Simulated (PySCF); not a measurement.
Input file:

```
{"job": {"kind": "nmr", "xc": "PBE0", "basis": "pcSseg-1"}, "charge": 0, "multiplicity": 1}
C     -3.085398    -0.759972    -0.070772
C     -1.689515    -0.893336    -0.665988
Si    -0.370150     0.020163     0.345085
C     -0.355679     1.941807     0.237356
Si     1.432664     1.982049    -0.445727
C      1.370372     0.058594    -0.488929
C      2.486777    -0.677635     0.254322
C      2.206338    -2.087352     0.270586
N      1.941016    -3.200372     0.251510
H     -3.112969    -1.176068     0.933235
H     -3.379271     0.285560    -0.011359
H     -3.819816    -1.286732    -0.677921
H     -1.425749    -1.949889    -0.727835
H     -1.700320    -0.515128    -1.689617
H     -0.328778    -0.466866     1.731355
H     -0.491594     2.455187     1.184717
H     -1.093630     2.357245    -0.443832
H      1.620635     2.618864    -1.749158
H      2.428053     2.482865     0.505219
H      1.343486    -0.325313    -1.511629
H      3.456456    -0.520331    -0.229471
H      2.556661    -0.323955     1.286334
```

Launched as:

```sh
OMP_NUM_THREADS=1 python probes_run.py task.json out
```

Geometry: GFN2-xTB.

Theory: PBE0/pcSseg-1, SCF density, gas phase, non-relativistic (PySCF).

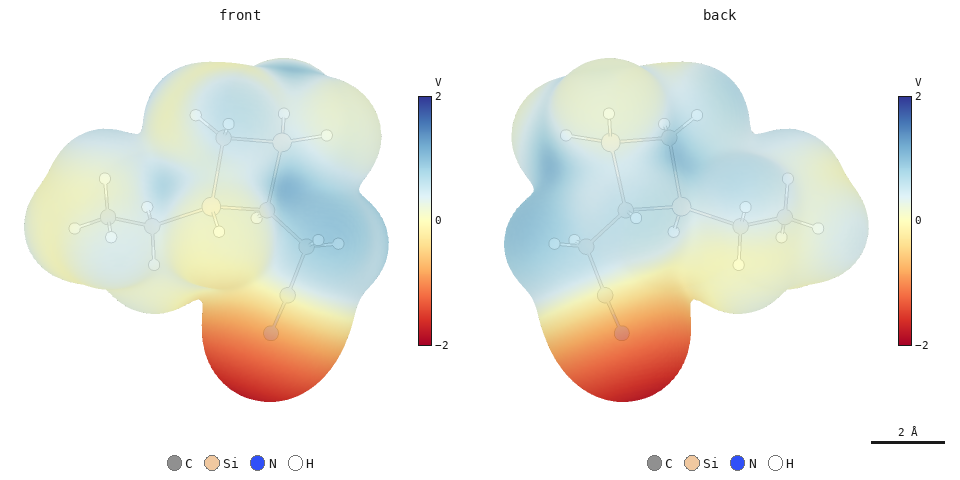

C6H13NSi2. The electrostatic potential painted on the density surface at 0.001 e/bohr³, seen from the front and from behind; red is negative and blue positive.

Question: Which sites attract a positive test charge, and which a negative one?

Answer: A positive charge is drawn to the negative regions and a negative charge to the positive ones. The most negative region (about −1.7 V) lies over N9, the most positive (about +1.0 V) over Si3, Si5 and H22. N9 is a likely acceptor of a hydrogen bond.

Run time: the PBE0/pcSseg-1 NMR shielding run behind this (22 atoms in its input) took 71 s on one thread of Arm Neoverse V1, with a peak memory of 1 GiB. The host was shared with other jobs, which can slow a run.
